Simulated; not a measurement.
# Single-point calculation, with input and output: SnO

- system: SnO (4 atoms in the cell)
- method: DFT, r2SCAN, plane waves, PAW

The structure was built on a prototype by a generator. The geometry comes from this level: r2SCAN.

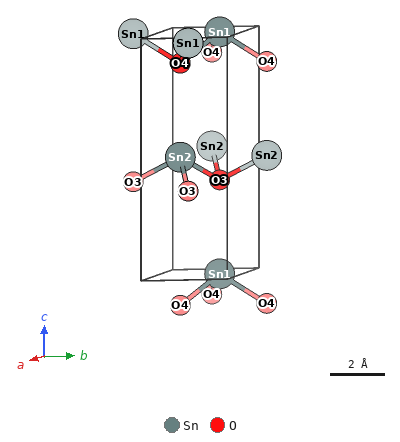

*The structure as given in the input (ball-and-stick view of the cell of the calculation, seen slightly off an axis; neighbours outside the cell are drawn fainter; atoms are numbered from 1 in the order of the input). An atom can appear more than once, as a periodic image.*

Outcome

| quantity | value |
| --- | --- |
| outcome | refused by the program |
| space group (tolerance 0.01 Å) | P6₃mc (186) |
| hardware | 4 threads of Arm Neoverse V1, 24 GiB of memory available, shared host |

Some settings of this run were drawn to be unusual or wrong. The program refused the input: “invalid value for `scf.mixing.beta`: must be finite and in (0, 1]; got 5”

The input
```yaml
crystal:
  lattice:
    - [3.2981563332, 0.0, 0.0]
    - [-1.6490781666, 2.8562871702, 0.0]
    - [0.0, 0.0, 9.2163704805]
  atoms:
    - { symbol: Sn, position: [0.3333333333, 0.6666666667, -0.006637471] }
    - { symbol: Sn, position: [0.6666666667, 0.3333333333, 0.493362529] }
    - { symbol: O, position: [0.3333333333, 0.6666666667, 0.381637471] }
    - { symbol: O, position: [0.6666666667, 0.3333333333, 0.881637471] }
kpoints:
  mp_grid: { grid: [6, 6, 2] }
hamiltonian:
  xc: r2scan
scf:
  occupations: { method: fixed }
  n_extra_bands: 5
  mixing: { beta: 5.0 }
  max_iter: 100
output:
  forces: true
  stress: true
  eigenvalues: true
```

Run as:
```bash
dft run input.yaml --threads 4 --pin off --max-ram 3686MiB --backend cpu --events-out ev --progress --plain --runs-dir out
```

The program's output
```
Error: invalid value for `scf.mixing.beta`: must be finite and in (0, 1]; got 5
```

Cost: the run behind this (4 atoms in its input) lasted 0.03 s of wall time on 4 threads of Arm Neoverse V1. The machine was shared with other jobs. The program was a development build.
